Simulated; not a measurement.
**What do other settings change for random alloy of the diamond Si-C (dilute carbon) line, x = 0.0938 (64 atoms)?**

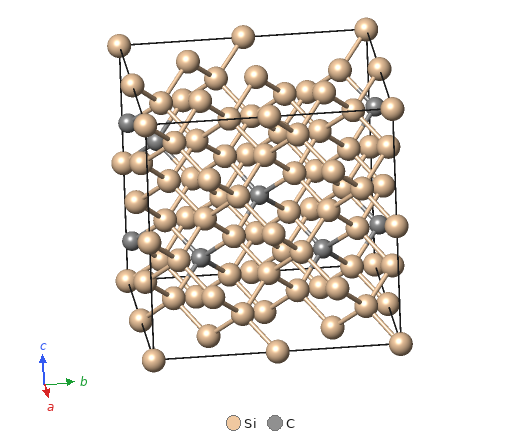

The cell (silicon light orange, carbon grey). Bonds to atoms that aren't drawn are left out. Some periodic images of atoms are drawn too.

The cell holds 64 atoms: 58 Si and 6 C. Its edges and angles: a = 10.581 Å, b = 10.581 Å, c = 10.581 Å, α = 90.0°, β = 90.0°, γ = 90.0°. It derives from Si (diamond Si-C (dilute carbon)) and C, repeated 2×2×2. Diamond Si-C (dilute carbon): 64 atoms, 6 of 64 Si sites given to C at random, cell and internal coordinates interpolated linearly between the end members (Vegard's rule); not relaxed, displaced by a Gaussian of 0.02 Å. Lattice constants are starting values near those of PBE.

Geometry: as built.

Reference run: Kohn-Sham DFT, PBE, PAW (set soft_2), plane waves, cutoff 420 eV, Γ point, fixed occupations.

```
r.m.s. force component                           : 1.033 eV/Å
pressure                                         : 3.706 GPa
gap (highest filled to lowest empty level) : 0.3569 eV
SCF cycles                                       : 9
time                                             : 10 s on 4 threads of Arm Neoverse V1, shared host
```

**Question.** The same geometry is run again with each of these changes. How far do the results move, and how long does each run take?
- charge +1 (smearing 0.025 eV, spin polarised)
- accuracy high
- support functions low
- cutoff 200 eV
- own harder PAW set (820 eV)
- k-mesh 2×2×2
- functional HSE06
- functional PBE0

Differences are against the plane-wave reference (Kohn-Sham DFT, PBE, PAW (set soft_2), plane waves), whose r.m.s. force component is 1.03 eV/Å. Energies are set beside the reference only for runs with its functional, potentials and electron count. The program adds a Pulay correction for the finite basis to its stress, so pressure follows the cutoff otherwise than in a code without one. Times are for 4 threads of Arm Neoverse V1, shared host. The reference's time includes ELF and grids, which some other runs skip.

```csv
run,"Δ force, r.m.s. (meV/Å)",share of r.m.s. force (%),Δ energy (meV/atom),Δ pressure (GPa),Δ gap (eV),cycles,time,host memory (GiB)
reference,-,-,-,-,-,9,10 s,1.0
"charge +1 (smearing 0.025 eV, spin polarised)",61.1,5.92,-,-,-,16,17 s,1.5
accuracy high,0.007,6.0e-4,0,0,0,12,11 s,1.1
support functions low,0.227,0.022,-0.570,-3.0e-4,4.0e-4,10,63 s,1.7
cutoff 200 eV,55.1,5.33,268,1.87,-0.0719,11,4.4 s,0.52
own harder PAW set (820 eV),1.42,0.138,-,-0.0081,0.0024,13,29 s,2.2
k-mesh 2×2×2,23.7,2.29,-104,-0.819,0.0268,9,82 s,5.6
functional HSE06,74.4,7.20,-,-1.84,0.607,25,2.3 min,2.3
functional PBE0,78.9,7.64,-,-2.02,1.30,25,2.4 min,2.3
```

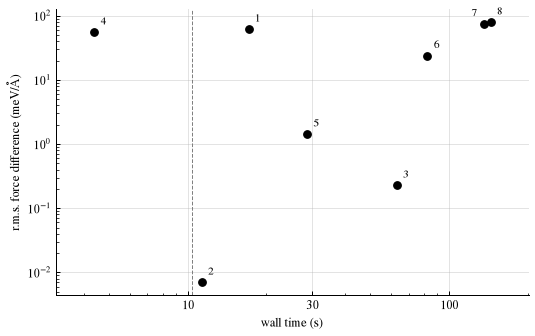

Force difference from the reference against wall time; the dashed line marks the reference's time. Points: 1 charge +1 (smearing 0.025 eV, spin polarised); 2 accuracy high; 3 support functions low; 4 cutoff 200 eV; 5 own harder PAW set (820 eV); 6 k-mesh 2×2×2; 7 functional HSE06; 8 functional PBE0.

Among the changes of functional, dispersion, potentials or spin set against this reference, functional PBE0 moves the forces most, by 79 meV/Å r.m.s. (7.6 %). Among numerical settings the force difference runs from 0.007 meV/Å (accuracy high) to 55 meV/Å (cutoff 200 eV). The tighter setting k-mesh 2×2×2 moves forces by 2.3 %, so the reference isn't converged in that respect. At 64 atoms the run with support functions low takes roughly 6.1 times the time of plane waves (whose run also made extra analyses, so the like-for-like ratio is larger), in 10 SCF cycles against 9. Differences between support functions and plane waves include what basis error the plane-wave run still has. The gap changes by +0.61 eV with HSE06. 

[Logs are printed without paths, hosts, clocks, repeated set-up lines and the standing remarks that a program may print on its own settings, such as how far it seeks lower states.]

[Hosts, paths, dates, database ids (printed as entryN), source tags and the programs' standing remarks are cut or masked in the printed files.]
